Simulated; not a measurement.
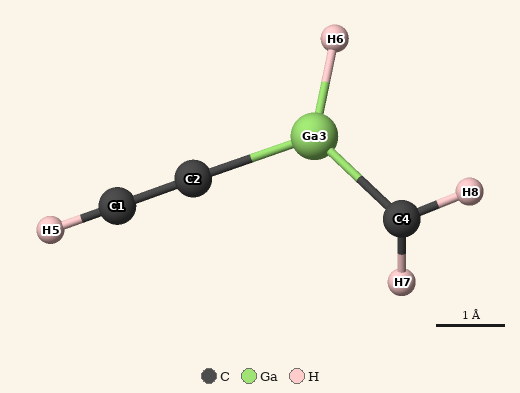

*The input geometry (ball-and-stick view, seen at a tilt; atoms are numbered from 1 in the order of the input). Sticks mark near contacts.*

Bond lengths as drawn: C–C 1.21 Å, C–Ga 1.93 to 1.96 Å, C–H 1.07 to 1.09 Å and Ga–H 1.56 Å.

## Geometry relaxation of C3H4Ga

System: C3H4Ga, multiplicity 2.
Method: r2SCAN/def2-SVP, UKS.

Figures and captions count atoms from 1; the log counts them from 0 in places.

Input
```yaml
crystal:
  periodic: [false, false, false]
  atoms:
    - {symbol: C, position_ang: [1.498700, 0.816800, -2.138700]}
    - {symbol: C, position_ang: [0.950000, 0.745200, -1.062800]}
    - {symbol: Ga, position_ang: [0.068800, 0.611200, 0.643700]}
    - {symbol: C, position_ang: [-1.036100, -0.972500, 0.966400]}
    - {symbol: H, position_ang: [1.983700, 0.883100, -3.086100]}
    - {symbol: H, position_ang: [0.292600, 1.783100, 1.655500]}
    - {symbol: H, position_ang: [-0.451400, -1.877200, 0.782100]}
    - {symbol: H, position_ang: [-1.435200, -1.006300, 1.980000]}
basis:
  gaussian: {orbitals: def2-SVP}
magnetization: {spin_polarized: true, initial_magnetization: 1}
hamiltonian: {xc: {name: r2SCAN}}
relax: {}
```

Machine: 1 thread of Arm Neoverse V1, 24 GiB of memory available, shared host.

Launch command:
```bash
dft run molecule.yaml --threads 1 --pin off --max-ram 3480MiB --events-out events.jsonl --progress --plain --runs-dir runs
```

Output
```
The last accepted step is kept in runs//last_step.txt (removed where the run ends without a failure and the disk answers)
Functional definition: r2SCAN
  name "r2SCAN"
  parameter k0 = 0.174
  parameter k1 = 0.065
  parameter a1 = 4.9479
  exchange = r2scan_x(k0 = k0, k1 = k1, a1 = a1)
  correlation = r2scan_c
1061 factors; their error is unknown
mean field evaluation 1: about -55530.3401 eV, gradient 4.1e1 eV
mean field evaluation 2: about -55514.2499 eV, gradient 6.7e1 eV
mean field evaluation 4: about -55538.1627 eV, gradient 1.2e1 eV
mean field evaluation 8: about -55538.8717 eV, gradient 1.6e-1 eV
mean field evaluation 16: about -55538.8316 eV, gradient 8.9e-4 eV
mean field -55538.83161187 eV, -2041.0144161642 hartree, gradient 4.5e-5 eV, S^2 0.756042; 0 other end points of the search recorded, 0 dependent functions left out
the calculation of the forces begins
reference -55538.83162488 eV, -2041.0144166422 hartree; 27, 26 occupied and 67, 68 virtual orbitals, 1061 factors
relax step   1: F+E_penalty+E_count = -55538.83161187 eV  Δ(F+E_penalty+E_count) = +0.000e0 eV  max|allowed force component| = 1.542e0 eV/Å  Δτ_max = 0.0000 Å  (39 SCF iters, accepted)
these checks for a lower state are left out or cut short: starts, cluster_reference, orbital_swaps, neighbouring_geometries, increment
1061 factors; their error is unknown
mean field -55539.07306440 eV, -2041.0232893810 hartree, gradient 1.1e-5 eV, S^2 0.756247; 0 other end points of the search recorded, 0 dependent functions left out
the calculation of the forces begins
reference -55539.07307761 eV, -2041.0232898663 hartree; 27, 26 occupied and 67, 68 virtual orbitals, 1061 factors
relax step   2: F+E_penalty+E_count = -55539.07306440 eV  Δ(F+E_penalty+E_count) = -2.415e-1 eV  max|allowed force component| = 1.348e0 eV/Å  Δτ_max = 0.1957 Å  (46 SCF iters, accepted)
these checks for a lower state are left out or cut short: starts, cluster_reference, orbital_swaps, neighbouring_geometries, increment
1061 factors; their error is unknown
mean field evaluation 32: about -55539.2053 eV, gradient 2.2e-1 eV
mean field -55539.16475115 eV, -2041.0266588069 hartree, gradient 5.6e-5 eV, S^2 0.755838; 0 other end points of the search recorded, 0 dependent functions left out
the calculation of the forces begins
reference -55539.16476433 eV, -2041.0266592911 hartree; 27, 26 occupied and 67, 68 virtual orbitals, 1061 factors
relax step   3: F+E_penalty+E_count = -55539.16475115 eV  Δ(F+E_penalty+E_count) = -9.169e-2 eV  max|allowed force component| = 1.019e0 eV/Å  Δτ_max = 0.1299 Å  (39 SCF iters, accepted)
these checks for a lower state are left out or cut short: starts, cluster_reference, orbital_swaps, neighbouring_geometries, increment
1061 factors; their error is unknown
mean field -55539.21223112 eV, -2041.0284036633 hartree, gradient 2.9e-5 eV, S^2 0.755516; 0 other end points of the search recorded, 0 dependent functions left out
the calculation of the forces begins
reference -55539.21224422 eV, -2041.0284041449 hartree; 27, 26 occupied and 67, 68 virtual orbitals, 1061 factors
relax step   4: F+E_penalty+E_count = -55539.21223112 eV  Δ(F+E_penalty+E_count) = -4.748e-2 eV  max|allowed force component| = 1.792e-1 eV/Å  Δτ_max = 0.1998 Å  (40 SCF iters, accepted)
these checks for a lower state are left out or cut short: starts, cluster_reference, orbital_swaps, neighbouring_geometries, increment
1061 factors; their error is unknown
mean field -55539.21517360 eV, -2041.0285117975 hartree, gradient 2.6e-5 eV, S^2 0.755503; 0 other end points of the search recorded, 0 dependent functions left out
the calculation of the forces begins
reference -55539.21518669 eV, -2041.0285122787 hartree; 27, 26 occupied and 67, 68 virtual orbitals, 1061 factors
relax step   5: F+E_penalty+E_count = -55539.21517360 eV  Δ(F+E_penalty+E_count) = -2.942e-3 eV  max|allowed force component| = 6.966e-2 eV/Å  Δτ_max = 0.0714 Å  (40 SCF iters, accepted)
these checks for a lower state are left out or cut short: starts, cluster_reference, orbital_swaps, neighbouring_geometries, increment
1061 factors; their error is unknown
mean field -55539.21609659 eV, -2041.0285457168 hartree, gradient 2.0e-5 eV, S^2 0.755505; 0 other end points of the search recorded, 0 dependent functions left out
the calculation of the forces begins
reference -55539.21610968 eV, -2041.0285461981 hartree; 27, 26 occupied and 67, 68 virtual orbitals, 1061 factors
relax step   6: F+E_penalty+E_count = -55539.21609659 eV  Δ(F+E_penalty+E_count) = -9.230e-4 eV  max|allowed force component| = 4.711e-2 eV/Å  Δτ_max = 0.0135 Å  (42 SCF iters, accepted)
these checks for a lower state are left out or cut short: starts, cluster_reference, orbital_swaps, neighbouring_geometries, increment
1061 factors; their error is unknown
mean field evaluation 64: about -55539.2165 eV, gradient 2.0e-5 eV
mean field -55539.21653857 eV, -2041.0285619593 hartree, gradient 2.1e-5 eV, S^2 0.755495; 0 other end points of the search recorded, 0 dependent functions left out
the calculation of the forces begins
reference -55539.21655166 eV, -2041.0285624406 hartree; 27, 26 occupied and 67, 68 virtual orbitals, 1061 factors
relax step   7: F+E_penalty+E_count = -55539.21653857 eV  Δ(F+E_penalty+E_count) = -4.420e-4 eV  max|allowed force component| = 2.198e-3 eV/Å  Δτ_max = 0.0193 Å  (41 SCF iters, accepted)
these checks for a lower state are left out or cut short: starts, cluster_reference, orbital_swaps, neighbouring_geometries, increment
1061 factors; their error is unknown
mean field -55539.21656550 eV, -2041.0285629490 hartree, gradient 2.0e-5 eV, S^2 0.755495; 0 other end points of the search recorded, 0 dependent functions left out
the calculation of the forces begins
reference -55539.21657859 eV, -2041.0285634302 hartree; 27, 26 occupied and 67, 68 virtual orbitals, 1061 factors
relax step   8: F+E_penalty+E_count = -55539.21656550 eV  Δ(F+E_penalty+E_count) = -2.693e-5 eV  max|allowed force component| = 4.811e-3 eV/Å  Δτ_max = 0.0102 Å  (43 SCF iters, accepted)
1061 factors; their error is unknown
mean field evaluation 96: about -55539.2166 eV, gradient 6.2e-5 eV
```

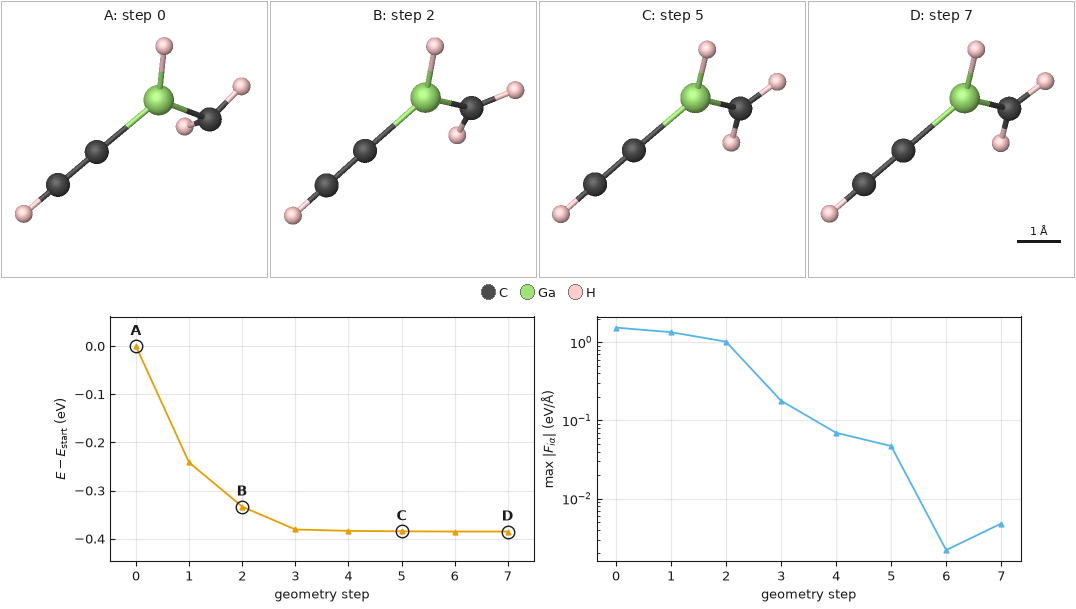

*Frames of the relaxation (ball-and-stick view, seen at a tilt) above the curves, on which the letters mark them (the first geometry is step 0 here and step 1 in the log).*

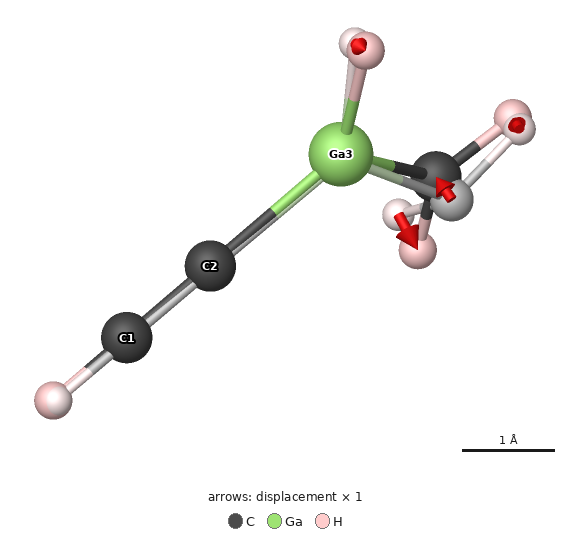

*Start (faint) and end (solid) with the displacements as red arrows, at true length (ball-and-stick view, seen at a tilt). The two geometries are laid on each other by the best rigid fit.*

The energy falls by 0.385 eV in 7 geometry steps. Largest force component: 1.5 eV/Å at the start, 0.0048 eV/Å at the end. The atom that moves furthest after the best rigid fit is H7 (0.46 Å). By element the largest moves are H 0.46 Å, C 0.31 Å, Ga 0.07 Å. Among the contacts that change: Ga3–C4 1.958 → 1.927 Å, C1–C2 1.210 → 1.225 Å, C2–Ga3 1.925 → 1.914 Å, C1–H5 1.066 → 1.076 Å. Among the angles that change: Ga3–C4–H7 109.9° → 122.8°, Ga3–C4–H8 112.6° → 123.4°, H7–C4–H8 109.1° → 113.8°. (Atoms are counted from 1 in the order of the input.)

```
mean field -55539.21656550 eV, -2041.0285629490 hartree, gradient 2.0e-5 eV, S^2 0.755495; 1 other end points of the search recorded, 0 dependent functions left out
the calculation of the forces begins
reference -55539.21657859 eV, -2041.0285634302 hartree; 27, 26 occupied and 67, 68 virtual orbitals, 1061 factors
Total energy: -55539.21657859 eV, -2041.0285634302 hartree
Atom 0 at     1.527973     0.790616    -2.125522 Å, force    -0.000219    -0.002091    -0.002095 eV/Å
Atom 1 at     0.971318     0.741619    -1.035367 Å, force     0.001781     0.002000    -0.000537 eV/Å
Atom 2 at     0.101585     0.666833     0.667871 Å, force    -0.000842     0.001280    -0.001132 eV/Å
Atom 3 at    -0.778091    -0.979770     1.144215 Å, force    -0.003187    -0.004811     0.003920 eV/Å
Atom 4 at     2.017107     0.834406    -3.083292 Å, force    -0.000011     0.000377     0.001051 eV/Å
Atom 5 at     0.132889     1.915832     1.592763 Å, force    -0.000104    -0.000071     0.001384 eV/Å
Atom 6 at    -0.794313    -1.857451     0.485440 Å, force    -0.000091     0.003146     0.002019 eV/Å
Atom 7 at    -1.307369    -1.128687     2.093993 Å, force     0.002673     0.000170    -0.004609 eV/Å
Dipole moment:    -0.063799    -0.155813     0.005966 e Å
```

Trajectory as extended XYZ (Å, eV, eV/Å), 8 frames, from step=1 to step=8
```
8
Properties=species:S:1:pos:R:3:forces:R:3 step=1 energy=-55538.83161
C     1.4987    0.8168   -2.1387    0.5501   0.0748  -1.0572
C     0.9500    0.7452   -1.0628   -0.7196  -0.1266   1.5418
Ga    0.0688    0.6112    0.6437   -0.3517   0.1022  -0.5235
C    -1.0361   -0.9725    0.9664    1.4367   0.7359   0.7254
H     1.9837    0.8831   -3.0861    0.1713   0.0255  -0.3506
H     0.2926    1.7831    1.6555   -0.0382  -0.1427   0.0117
H    -0.4514   -1.8772    0.7821   -0.2931  -0.5190  -0.4740
H    -1.4352   -1.0063    1.9800   -0.7555  -0.1500   0.1263
8
Properties=species:S:1:pos:R:3:forces:R:3 step=2 energy=-55539.07306
C     1.5148    0.8250   -2.1659   -0.0659   0.0088   0.1238
C     0.9650    0.7764   -1.0722   -0.0926  -0.0299   0.0552
Ga    0.0857    0.6831    0.6303   -0.0579  -0.3586   0.0922
C    -0.8846   -0.9462    1.0874    0.0926  -1.3482   0.7752
H     1.9967    0.8714   -3.1241    0.0560   0.0036  -0.0921
H     0.2860    1.8311    1.6621   -0.0895   0.0547  -0.0661
H    -0.5353   -1.9752    0.7248   -0.4762   1.2889   0.1561
H    -1.5573   -1.0822    1.9977    0.6335   0.3806  -1.0443
8
Properties=species:S:1:pos:R:3:forces:R:3 step=3 energy=-55539.16475
C     1.5025    0.8098   -2.1518   -0.0216   0.0080   0.0400
C     0.9738    0.7616   -1.0476   -0.0178  -0.0495   0.0285
Ga    0.1304    0.6696    0.6701   -0.0302  -0.0881   0.1690
C    -0.7795   -0.9688    1.1603   -0.3089  -1.0192  -0.1562
H     1.9678    0.8552   -3.1210    0.0075   0.0031  -0.0086
H     0.2372    1.8836    1.6456   -0.0428  -0.0329  -0.0919
H    -0.5946   -1.9560    0.6349   -0.1361   0.9798   0.4276
H    -1.5665   -1.0716    1.9495    0.5499   0.1989  -0.4083
8
Properties=species:S:1:pos:R:3:forces:R:3 step=4 energy=-55539.21223
C     1.5126    0.7860   -2.1225    0.0198   0.0144  -0.0342
C     0.9811    0.7247   -1.0206    0.0373   0.0566  -0.0498
Ga    0.1165    0.6665    0.6824    0.0131  -0.0943  -0.0713
C    -0.7729   -0.9799    1.1323   -0.1022   0.0142   0.1792
H     1.9802    0.8489   -3.0904   -0.0037  -0.0209   0.0156
H     0.1607    1.9118    1.6024   -0.0149   0.0490   0.0489
H    -0.7189   -1.8881    0.5181   -0.0057   0.0320  -0.0028
H    -1.3882   -1.0864    2.0384    0.0562  -0.0510  -0.0856
8
Properties=species:S:1:pos:R:3:forces:R:3 step=5 energy=-55539.21517
C     1.5229    0.7859   -2.1232    0.0103   0.0090  -0.0079
C     0.9845    0.7261   -1.0244    0.0138   0.0358  -0.0245
Ga    0.1108    0.6638    0.6765    0.0011  -0.0057  -0.0514
C    -0.7798   -0.9788    1.1377   -0.0163  -0.0342   0.0697
H     1.9969    0.8457   -3.0880   -0.0028  -0.0155   0.0118
H     0.1362    1.9173    1.5930    0.0036   0.0071   0.0161
H    -0.7670   -1.8671    0.4906   -0.0230   0.0484   0.0509
H    -1.3334   -1.1097    2.0779    0.0133  -0.0448  -0.0646
8
Properties=species:S:1:pos:R:3:forces:R:3 step=6 energy=-55539.21610
C     1.5277    0.7911   -2.1284   -0.0014   0.0039   0.0150
C     0.9850    0.7339   -1.0315   -0.0179   0.0017   0.0025
Ga    0.1082    0.6618    0.6696    0.0119   0.0106   0.0077
C    -0.7765   -0.9816    1.1494   -0.0301  -0.0120  -0.0035
H     2.0056    0.8458   -3.0912    0.0032  -0.0067   0.0008
H     0.1346    1.9141    1.5919    0.0018  -0.0071  -0.0096
H    -0.7794   -1.8629    0.4940   -0.0062   0.0119   0.0341
H    -1.3340   -1.1190    2.0863    0.0389  -0.0022  -0.0471
8
Properties=species:S:1:pos:R:3:forces:R:3 step=7 energy=-55539.21654
C     1.5273    0.7909   -2.1261    0.0008  -0.0006  -0.0016
C     0.9739    0.7400   -1.0344   -0.0022   0.0018   0.0021
Ga    0.1034    0.6658    0.6686   -0.0002   0.0008  -0.0008
C    -0.7784   -0.9799    1.1448   -0.0003  -0.0013  -0.0008
H     2.0138    0.8372   -3.0851    0.0012  -0.0012   0.0001
H     0.1351    1.9152    1.5929   -0.0006  -0.0006   0.0009
H    -0.7878   -1.8601    0.4895   -0.0009   0.0004  -0.0009
H    -1.3163   -1.1257    2.0900    0.0022   0.0007   0.0010
8
Properties=species:S:1:pos:R:3:forces:R:3 step=8 energy=-55539.21657
C     1.5280    0.7906   -2.1255   -0.0002  -0.0021  -0.0021
C     0.9713    0.7416   -1.0354    0.0018   0.0020  -0.0005
Ga    0.1016    0.6668    0.6679   -0.0008   0.0013  -0.0011
C    -0.7781   -0.9798    1.1442   -0.0032  -0.0048   0.0039
H     2.0171    0.8344   -3.0833    0.0000   0.0004   0.0011
H     0.1329    1.9158    1.5928   -0.0001  -0.0001   0.0014
H    -0.7943   -1.8575    0.4854   -0.0001   0.0031   0.0020
H    -1.3074   -1.1287    2.0940    0.0027   0.0002  -0.0046
```

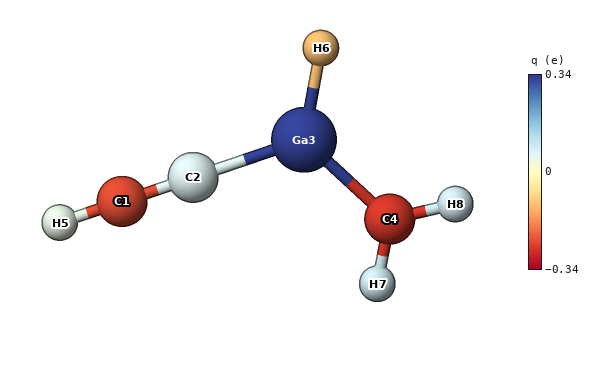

*Mulliken charges, as the colour of each atom (ball-and-stick view, seen at a tilt; atoms are numbered from 1 in the order of the input).*

By element: C −0.26 to +0.06, Ga +0.32 and H −0.11 to +0.09 e.

Results in brief

```tsv
quantity	value
outcome	converged
total energy	−2041.028563 hartree
basis functions	94
largest force	0.007 eV/Å
⟨S²⟩	0.755
SCF solution under orbital rotations	stable
dipole moment	0.81 D
wall time	91 s
peak memory	0.24 GiB
```
